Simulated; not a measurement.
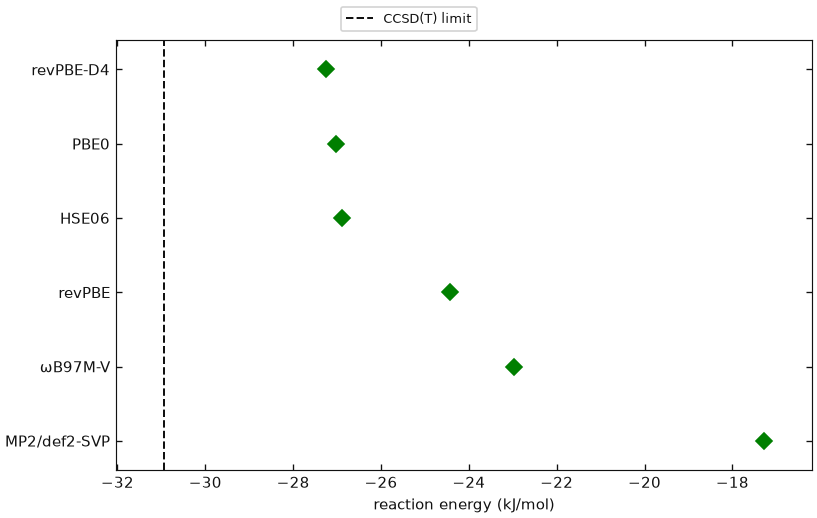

Electronic reaction energy of GeF₂ ([F][Ge][F]) [singlet] + C₃H₉CdNS (C[S][Cd][N](C)C) → C₂H₆FGeN (C[N](C)[Ge][F]) [singlet] + CH₃CdFS (C[S][Cd][F]) (SMILES in brackets) at several levels (functionals in def2-TZVPP unless a basis is named), isolated molecules at PBE0-D4 triple-zeta geometries, minima by their frequencies, no zero-point or thermal terms. The line is frozen-core CCSD(T) at the basis limit (MP2 extrapolated from triple and quadruple zeta, plus CCSD(T) less MP2 in a smaller set). No dispersion term is added to PBE0, HSE06 and revPBE. The distance of MP2/def2-SVP to the limit includes basis error. Core potentials past Kr. The limit lies 8.8 kJ/mol from CCSD(T)/def2-TZVPP, so the line itself is uncertain by a part of that.

Q: What do zero-point energy and temperature add?

A: Zero-point change 4.0 kJ/mol; at 298.15 K and 1 bar the CCSD(T) limit plus thermal terms gives an enthalpy of reaction of −28.4 and a free energy of −24.5 kJ/mol (harmonic PBE0-D4 modes, ideal gas).

Q: Give the values.

A:
| level | kJ/mol | less CCSD(T) limit |
| --- | --- | --- |
| revPBE-D4 | −27.3 | 3.7 |
| PBE0 | −27.0 | 3.9 |
| HSE06 | −26.9 | 4.1 |
| revPBE | −24.4 | 6.5 |
| ωB97M-V | −23.0 | 8.0 |
| MP2/def2-SVP | −17.3 | 13.7 |
| CCSD(T) limit | −30.9 | 0.0 |

Caveats: no scalar relativity up to krypton; outer-core shells are correlated without core-valence functions, which makes the correlated values less sure; one conformer of each flexible molecule.
